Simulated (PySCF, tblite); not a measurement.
**C₈H₁₂O: geometry, infrared bands and NMR shifts**

What infrared bands and NMR shifts should C₈H₁₂O (`C=C1C[C@@H]([C@@H](C)O)C1=C`) show?

Programs: tblite 0.8.0 and PySCF 2.14.0, with density-fitted response routines of our own. Each step states its level of theory. These are calculated values for one molecule in the gas phase, unless marked as measured. Atoms count from 0, in the outputs and in this text.

### 1 The starting structure

21 atoms, charge 0, multiplicity 1; geometry from: force field or distance geometry start.

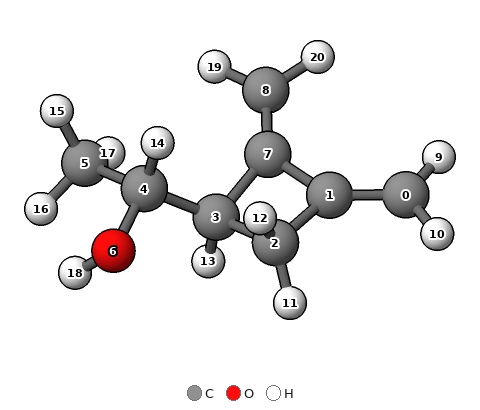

The starting geometry (carbon grey, oxygen red, hydrogen white), atoms numbered.

### 2 Optimising the geometry with GFN2-xTB

The job: settings as JSON, then the geometry in Å.

```
{"job": {"kind": "relax", "xc": "GFN2-xTB", "basis": "xTB"}, "charge": 0, "multiplicity": 1}
C      3.181800     0.292500     0.034500
C      1.859500     0.080300     0.037900
C      1.100700    -1.206100    -0.025600
C     -0.094900    -0.329900    -0.378300
C     -1.310700    -0.668200     0.446600
C     -2.510000     0.189700     0.107600
O     -1.655700    -1.979200     0.109900
C      0.637500     0.860000     0.135600
C      0.409700     2.090200     0.512700
H      3.613000     1.270900     0.101500
H      3.872200    -0.546900    -0.043000
H      1.457200    -1.869200    -0.815100
H      0.912100    -1.681700     0.962200
H     -0.248600    -0.313600    -1.468100
H     -1.072500    -0.626300     1.528500
H     -3.034000     0.415500     1.076400
H     -3.192600    -0.434200    -0.507500
H     -2.239300     1.104800    -0.452000
H     -2.356600    -1.903800    -0.580600
H     -0.573600     2.547000     0.527800
H      1.235800     2.725100     0.843400
```

Command:

```bash
> OMP_NUM_THREADS=1 python probes_run.py task.json out
```

One launch serves the whole session: the jobs run in the order shown.

Standard output:

```text
step      E/eV     max force
  0    -740.61995    2.598
  1    -740.80867    1.856
  2    -740.94302    0.850
  3    -741.01759    0.649
  4    -741.07000    0.592
  5    -741.10597    0.550
  6    -741.13780    0.472
  7    -741.16354    0.393
  8    -741.17942    0.316
  9    -741.18909    0.170
 10    -741.19794    0.193
 11    -741.20534    0.223
 12    -741.21126    0.191
 13    -741.21630    0.163
 14    -741.22177    0.158
 15    -741.22812    0.226
 16    -741.23454    0.227
 17    -741.24025    0.185
 18    -741.24568    0.205
 19    -741.25188    0.188
 20    -741.25819    0.238
 21    -741.26224    0.371
 22    -741.26664    0.215
 23    -741.26975    0.118
 24    -741.27221    0.086
 25    -741.27368    0.071
 26    -741.27499    0.077
 27    -741.27597    0.079
 28    -741.27693    0.067
 29    -741.27782    0.059
 30    -741.27878    0.069
 31    -741.28007    0.092
 32    -741.28183    0.115
 33    -741.28394    0.126
 34    -741.28632    0.133
 35    -741.28927    0.139
 36    -741.29344    0.155
 37    -741.29906    0.186
 38    -741.30468    0.154
 39    -741.30935    0.152
 40    -741.31382    0.160
 41    -741.31895    0.211
 42    -741.32489    0.204
 43    -741.32888    0.236
 44    -741.32974    0.235
 45    -741.33551    0.152
 46    -741.33899    0.150
 47    -741.34485    0.178
 48    -741.34968    0.177
 49    -741.35344    0.164
 50    -741.35581    0.124
 51    -741.35788    0.086
 52    -741.35950    0.132
 53    -741.36087    0.069
 54    -741.36179    0.056
 55    -741.36232    0.046
 56    -741.36281    0.041
 57    -741.36328    0.039
 58    -741.36354    0.036
 59    -741.36372    0.031
 60    -741.36389    0.025
 61    -741.36409    0.027
 62    -741.36429    0.028
 63    -741.36448    0.032
 64    -741.36466    0.034
 65    -741.36486    0.034
 66    -741.36508    0.034
 67    -741.36528    0.034
 68    -741.36543    0.027
 69    -741.36556    0.027
 70    -741.36570    0.033
 71    -741.36586    0.029
 72    -741.36605    0.034
 73    -741.36625    0.035
 74    -741.36649    0.041
 75    -741.36684    0.046
 76    -741.36732    0.058
 77    -741.36785    0.053
 78    -741.36834    0.049
 79    -741.36878    0.044
 80    -741.36918    0.047
 81    -741.36957    0.048
 82    -741.36988    0.032
 83    -741.37011    0.030
 84    -741.37034    0.033
 85    -741.37063    0.045
 86    -741.37097    0.049
 87    -741.37141    0.039
 88    -741.37189    0.048
 89    -741.37250    0.073
 90    -741.37321    0.085
 91    -741.37387    0.076
 92    -741.37434    0.061
 93    -741.37481    0.059
 94    -741.37536    0.059
 95    -741.37624    0.049
 96    -741.37665    0.042
 97    -741.37693    0.029
 98    -741.37714    0.036
 99    -741.37737    0.039
100    -741.37761    0.036
101    -741.37789    0.035
102    -741.37826    0.040
103    -741.37870    0.052
104    -741.37913    0.058
105    -741.37953    0.047
106    -741.37995    0.044
107    -741.38036    0.044
108    -741.38078    0.053
109    -741.38119    0.049
110    -741.38157    0.050
111    -741.38195    0.056
112    -741.38228    0.039
113    -741.38260    0.083
114    -741.38287    0.058
115    -741.38309    0.033
116    -741.38329    0.034
117    -741.38350    0.035
118    -741.38373    0.031
119    -741.38391    0.031
120    -741.38404    0.021
121    -741.38414    0.019
122    -741.38423    0.023
123    -741.38434    0.025
124    -741.38445    0.028
125    -741.38453    0.024
126    -741.38461    0.023
127    -741.38467    0.018
128    -741.38473    0.018
129    -741.38478    0.017
130    -741.38482    0.012
131    -741.38486    0.013
132    -741.38490    0.013
133    -741.38493    0.014
134    -741.38496    0.010
135    -741.38497    0.008
```

Along the way: (not every step is listed)

```tsv
step	energy from step 0 (eV)	largest force (eV/Å)
0	0.0000	2.5984
1	-0.1887	1.8558
2	-0.3231	0.8502
3	-0.3976	0.6487
4	-0.4501	0.5922
5	-0.4860	0.5505
6	-0.5178	0.4719
7	-0.5436	0.3932
8	-0.5595	0.3160
20	-0.6382	0.2378
32	-0.6619	0.1153
44	-0.7098	0.2354
56	-0.7429	0.0413
68	-0.7455	0.0266
80	-0.7492	0.0473
92	-0.7544	0.0611
104	-0.7592	0.0585
116	-0.7633	0.0342
128	-0.7648	0.0179
130	-0.7649	0.0122
131	-0.7649	0.0130
132	-0.7649	0.0133
133	-0.7650	0.0142
134	-0.7650	0.0102
135	-0.7650	0.0082
```

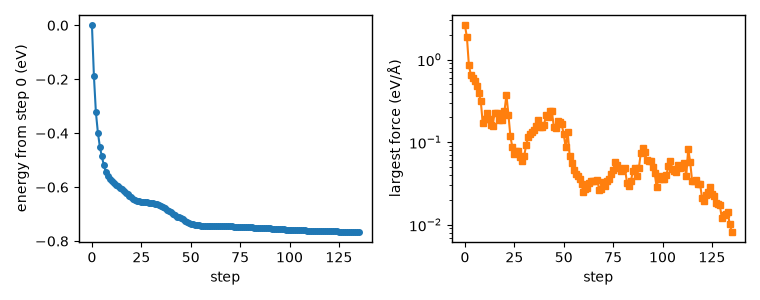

Energy and force, step by step.

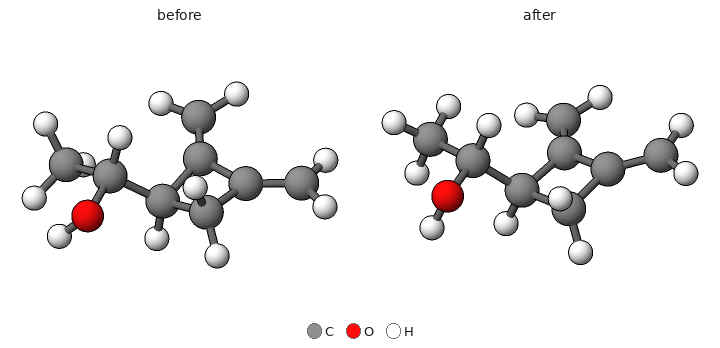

The geometry before (left) and after (right).

Close pairs (by a distance rule), those that changed most:

```tsv
bond	before (Å)	after (Å)	change (Å)
C5–H15	1.124	1.088	-0.037
C3–C4	1.508	1.534	+0.027
C3–C7	1.489	1.515	+0.026
C2–C3	1.524	1.548	+0.024
C2–H12	1.112	1.089	-0.024
O6–H18	0.987	0.964	-0.022
C5–H16	1.111	1.090	-0.021
C5–H17	1.106	1.085	-0.021
```

The final coordinates are the input of the step that follows.

### 3 Infrared spectrum with GFN2-xTB

The job: settings as JSON, then the geometry in Å.

```
{"job": {"kind": "ir", "xc": "GFN2-xTB", "basis": "xTB"}, "charge": 0, "multiplicity": 1}
C      3.102847     0.245103     0.462376
C      1.850667     0.016608     0.101867
C      1.088560    -1.218988    -0.307823
C     -0.178768    -0.342231    -0.454336
C     -1.304493    -0.709347     0.521374
C     -2.485087     0.253630     0.405737
O     -1.712070    -2.047744     0.325582
C      0.666240     0.857494    -0.078647
C      0.443278     2.159550     0.000494
H      3.444919     1.234112     0.715895
H      3.828975    -0.548652     0.516825
H      1.439626    -1.677413    -1.230974
H      1.007481    -1.987309     0.459178
H     -0.580936    -0.300323    -1.471155
H     -0.913911    -0.688370     1.544987
H     -3.305114    -0.095788     1.028882
H     -2.830406     0.310506    -0.626042
H     -2.193812     1.245620     0.735741
H     -2.086870    -2.125124    -0.559705
H     -0.517085     2.594106    -0.220675
H      1.227037     2.841501     0.284649
```

Standard output:

```text
mode    cm-1     km/mol
  1      42.8      0.70
  2      60.7      1.40
  3     151.4      0.23
  4     205.3      0.23
  5     239.1      1.22
  6     257.7      1.85
  7     293.5      3.01
  8     316.5     75.52
  9     332.2     13.60
 10     381.3     67.54
 11     465.3      2.60
 12     497.5     18.79
 13     536.1      0.48
 14     644.0      1.01
 15     686.2      0.13
 16     753.9      0.05
 17     836.1      2.72
 18     838.8      0.44
 19     880.4      1.31
 20     886.0     43.18
 21     927.5      1.05
 22     936.5     13.18
 23     944.9      1.80
 24     970.1      9.62
 25    1037.4     14.67
 26    1050.2     23.94
 27    1079.7     71.72
 28    1103.9     23.81
 29    1132.4     16.58
 30    1156.5     24.33
 31    1178.0     11.43
 32    1215.2      2.62
 33    1224.0      2.51
 34    1240.8     21.88
 35    1271.1      5.72
 36    1326.5      8.69
 37    1347.3     88.29
 38    1390.6      1.60
 39    1399.3      6.74
 40    1414.3      0.33
 41    1450.8      3.29
 42    1488.9      1.01
 43    1495.3      3.83
 44    1731.2      4.11
 45    1739.7     15.46
 46    2927.7     24.38
 47    2941.5     52.77
 48    2996.6     36.08
 49    3012.0     24.30
 50    3013.2     48.72
 51    3039.7     29.29
 52    3062.0     17.22
 53    3098.3     18.43
 54    3100.0     16.15
 55    3121.3     34.01
 56    3125.6     35.91
 57    3532.9      5.56
```

Which atoms move in the most intense modes:

```tsv
cm⁻¹	km/mol	atoms
316	75.5	H18 61 %
381	67.5	O6 25 %, H18 21 %
886	43.2	H20 23 %, H19 22 %, H9 17 %, C8 14 %
1080	71.7	H12 28 %, C3 12 %
1347	88.3	H14 48 %, H18 29 %, C4 13 %
2942	52.8	H14 83 %
2997	36.1	H11 70 %, H12 20 %
3013	48.7	H16 92 %
```

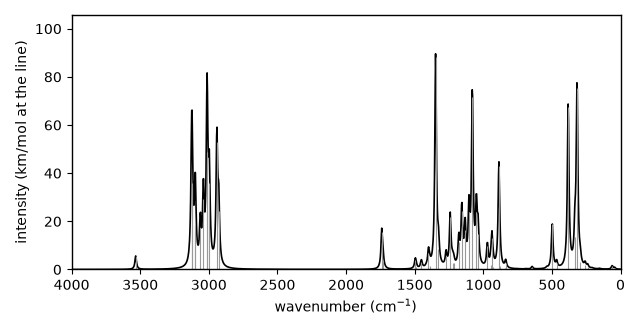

The infrared spectrum from these modes, unscaled. Lines are broadened to a width of 14 cm⁻¹ (Lorentzian).

### 4 Shielding tensors: PBE0/pcSseg-1

The job, as its differences from that of step 3:

```diff
@@ -1,2 +1,2 @@
-{"job": {"kind": "ir", "xc": "GFN2-xTB", "basis": "xTB"}, "charge": 0, "multiplicity": 1}
+{"job": {"kind": "nmr", "xc": "PBE0", "basis": "pcSseg-1"}, "charge": 0, "multiplicity": 1}
 C      3.102847     0.245103     0.462376
```

Method: GIAO PBE0/pcSseg-1 NMR shielding, non-relativistic, gas phase.

Standard output:

```text
coarse grid: 17216 points
cycle   1  E = -386.5517627459  dE =  1.289e+00  |g| = 6.921e-01  |ddm| = 4.319e+00
cycle   2  E = -386.5069096643  dE =  4.485e-02  |g| = 8.793e-01  |ddm| = 1.415e+00
cycle   3  E = -386.6511528708  dE = -1.442e-01  |g| = 1.076e-01  |ddm| = 8.774e-01
cycle   4  E = -386.6533592435  dE = -2.206e-03  |g| = 3.039e-02  |ddm| = 1.229e-01
cycle   5  E = -386.6535662802  dE = -2.070e-04  |g| = 8.856e-03  |ddm| = 3.943e-02
cycle   6  E = -386.6535794035  dE = -1.312e-05  |g| = 4.755e-03  |ddm| = 1.126e-02
cycle   7  E = -386.6535849551  dE = -5.552e-06  |g| = 6.154e-04  |ddm| = 4.155e-03
final grid: 165336 points
cycle   8  E = -386.7210079994  dE = -5.984e-05  |g| = 1.106e-02  |ddm| = 5.225e-02
cycle   9  E = -386.7209904463  dE =  1.755e-05  |g| = 1.460e-02  |ddm| = 2.321e-02
cycle  10  E = -386.7210355664  dE = -4.512e-05  |g| = 2.107e-03  |ddm| = 1.431e-02
cycle  11  E = -386.7210364985  dE = -9.321e-07  |g| = 3.564e-04  |ddm| = 1.793e-03
cycle  12  E = -386.7210365186  dE = -2.014e-08  |g| = 2.200e-04  |ddm| = 4.921e-04
cycle  13  E = -386.7210365300  dE = -1.133e-08  |g| = 2.292e-05  |ddm| = 2.157e-04
cycle  14  E = -386.7210365301  dE = -1.087e-10  |g| = 7.424e-06  |ddm| = 3.420e-05
converged SCF energy = -386.7210365301

GIAO shielding tensors (ppm)
atom      isotropic    diamagn.    paramagn.     s11        s22        s33       span
  0 C       74.773     254.374    -179.601    -31.714     86.000    170.034    201.748
  1 C       33.019     260.876    -227.857    -78.024     35.681    141.400    219.424
  2 C      152.667     250.675     -98.008    140.888    147.963    169.151     28.263
  3 C      135.032     249.676    -114.644    123.220    131.944    149.930     26.710
  4 C      111.112     244.904    -133.792     86.583    105.710    141.043     54.460
  5 C      161.497     248.877     -87.380    147.703    151.059    185.728     38.025
  6 O      262.616     389.640    -127.024    240.408    254.809    292.632     52.224
  7 C       29.968     259.369    -229.401    -78.862     31.319    137.447    216.308
  8 C       75.576     256.959    -181.383    -27.476     83.444    170.760    198.236
  9 H       25.976      30.887      -4.911     23.228     24.684     30.015      6.787
 10 H       26.477      29.450      -2.973     23.490     25.291     30.650      7.161
 11 H       28.909      30.659      -1.750     25.291     27.621     33.816      8.525
 12 H       28.886      30.873      -1.987     24.802     29.365     32.492      7.691
 13 H       29.464      34.091      -4.627     27.273     29.318     31.800      4.527
 14 H       28.311      32.034      -3.723     26.605     27.525     30.803      4.198
 15 H       30.167      28.845       1.322     26.197     27.550     36.754     10.557
 16 H       31.035      31.493      -0.458     28.071     29.286     35.748      7.678
 17 H       30.113      31.761      -1.648     25.182     29.574     35.582     10.400
 18 H       32.014      33.216      -1.202     24.819     29.102     42.122     17.303
 19 H       26.585      33.116      -6.531     23.429     25.344     30.983      7.554
 20 H       26.067      30.894      -4.827     24.106     24.601     29.494      5.389
```

Wall time 37 s (1 thread of Arm Neoverse V1, shared host); peak memory 0.93 GiB.

Shifts follow as δ = σ(reference) − σ, with reference shieldings (ppm) from runs at the same level and on the same kind of geometry: 1H TMS 31.72, 13C TMS 186.9, 17O H2O 336.1. The references are single molecules in the gas phase, so shifts against H2O, NH3 or PH3 are not on the usual liquid scales. Atoms listed in one row are averaged.

```tsv
atoms	environment	σ (ppm)	δ (ppm)	δ scaled to CDCl3
C7	fully substituted alkene carbon	30.0	157.0	151.3
C1	fully substituted alkene carbon	33.0	153.9	148.3
C0	terminal =CH2 carbon	74.8	112.2	107.5
C8	terminal =CH2 carbon	75.6	111.3	106.8
C4	sp3 CH bonded to O	111.1	75.8	72.1
C3	allylic sp3 CH	135.0	51.9	48.7
C2	allylic sp3 CH2	152.7	34.3	31.5
C5	methyl carbon	161.5	25.4	22.9
H9	hydrogen on a terminal =CH2 carbon	25.98	5.74	5.52
H20	hydrogen on a terminal =CH2 carbon	26.07	5.65	5.43
H10	hydrogen on a terminal =CH2 carbon	26.48	5.24	5.05
H19	hydrogen on a terminal =CH2 carbon	26.59	5.13	4.94
H14	hydrogen on an sp3 CH bonded to O	28.31	3.41	3.32
H12	hydrogen on an allylic sp3 CH2	28.89	2.83	2.77
H11	hydrogen on an allylic sp3 CH2	28.91	2.81	2.75
H13	hydrogen on an allylic sp3 CH	29.46	2.25	2.23
H15, H16, H17	hydrogen on a methyl carbon	30.44	1.28	1.31
H18	hydrogen on an alcohol oxygen	32.01	-0.30	–
O6	alcohol oxygen	262.6	73.5	–
```

The scaled column applies a straight-line fit of computed shieldings to shifts measured in CDCl3 (root-mean-square error 0.16 ppm for H, 1.9 ppm for C).

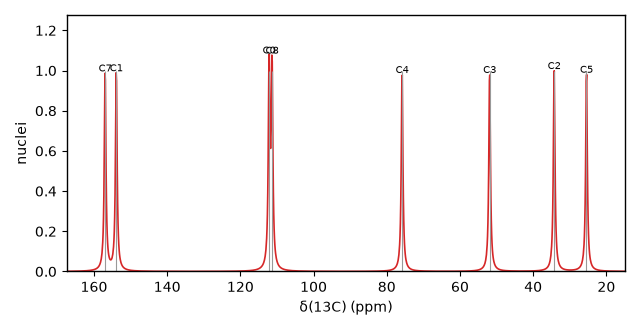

13C lines at the computed shifts, without couplings. Lines are broadened to a width of 0.53 ppm (Lorentzian).

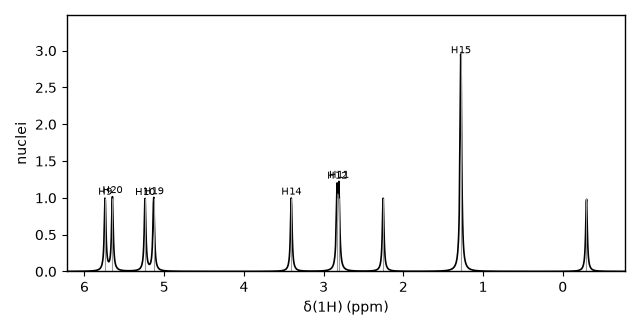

1H lines at the computed shifts, without couplings. Lines are broadened to a width of 0.02 ppm (Lorentzian).

The run also stored atomic charges by several schemes (e):

```tsv
atoms	Mulliken	IAO	Hirshfeld	ESP fit
C0	-0.04	-0.33	-0.11	-0.67
C1	-0.34	0.01	0.00	0.36
C2	0.01	-0.28	-0.08	-0.42
C3	-0.31	-0.14	-0.04	-0.13
C4	0.07	0.11	0.05	0.39
C5	-0.22	-0.44	-0.13	-0.58
O6	-0.44	-0.55	-0.22	-0.64
C7	-0.21	0.00	0.00	-0.03
C8	-0.03	-0.33	-0.10	-0.50
```

Hirshfeld charges:

C0 -0.11; C1 0.00; C2 -0.08; C3 -0.04; C4 0.05; C5 -0.13; O6 -0.22; C7 0.00; C8 -0.10; H9 0.05; H10 0.05; H11 0.04; H12 0.04; H13 0.04; H14 0.04; H15 0.04; H16 0.04; H17 0.04; H18 0.16; H19 0.05; H20 0.05

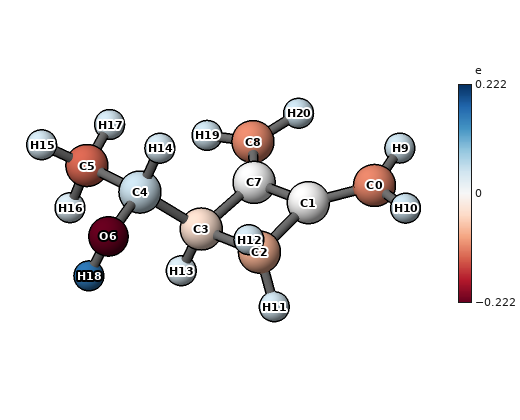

Hirshfeld charges, as colours on the atoms.

Mayer bond orders: C0–C1 2.00, C1–C2 1.06, C2–C3 1.04, C3–C4 0.95, C4–C5 1.03, C4–O6 0.92, C3–C7 0.96, C7–C8 2.00, C7–C1 1.00.

Ring of atoms C1, C2, C3, C7: NICS(0) 4.2, NICS(1) -1.4, NICS(1)zz 2.0 ppm.

### 5 Outcome

| quantity | value |
| --- | --- |
| strongest single infrared mode (GFN2-xTB) | 1347 cm⁻¹, 88 km/mol |
| zero-point energy (GFN2-xTB) | 110.8 kcal/mol |
| 13C shifts against TMS (PBE0/pcSseg-1) | 157.0, 153.9, 112.2, 111.3, 75.8, 51.9, 34.3, 25.4 ppm |
| 1H shifts against TMS (PBE0/pcSseg-1) | 5.74, 5.65, 5.24, 5.13, 3.41, 2.83, 2.81, 2.25, 1.28, -0.30 ppm |
| 17O shifts against H2O (PBE0/pcSseg-1) | 73.5 ppm |

What this shows: Over 135 steps the energy fell by 0.765 eV; of the bonded pairs, C5–H15 changed most, 1.124 to 1.088 Å. All 57 modes are real, so the xTB geometry is a minimum. The strongest single mode, at 1347 cm⁻¹, moves mainly H14 and H18. GFN2-xTB is a fitted tight-binding method: band positions and strengths are rough. Its intensities can rank the bands wrongly.
